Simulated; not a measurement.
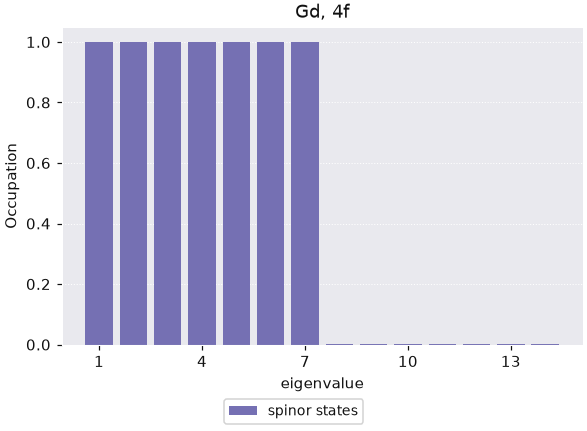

Eigenvalues of the local occupation matrix of the f shell (Löwdin-orthogonalised atomic projectors).

System: GdSi₂ (slab), 3 atoms in the cell, MX2ene type; a = 3.78 Å, b = 3.78 Å, c = 30.00 Å, α = 90.00°, β = 90.00°, γ = 120.00°.

Level of theory: DFT PBE+U+D3(BJ), spin-orbit coupling, plane waves, PAW, Ueff = 6 eV on Gd f, 12×12×1 k mesh, Gaussian smearing of 0.01 eV.

> What configuration do these occupations show?

Counting eigenvalues over 0.6 as filled, Gd has 7 filled f states (f⁷); the eigenvalues sum to 7.0.

The run is magnetic, with a net spin moment of 7.9 μB a cell, so time reversal doesn't pair the spinor levels. The run may have settled in a state above the lowest, so this need not be the ground state. Open shells can settle in several states, and this one need not be the lowest.

Run time: the PBE+U+D3(BJ) single point with spin-orbit coupling behind this (3 atoms in its input) took 2.3 min (wall time) on 4 threads of Intel Xeon Platinum 8488C (Sapphire Rapids), with a peak memory of 2.8 GiB. The host was shared, so the time is rough. The program was a development build.
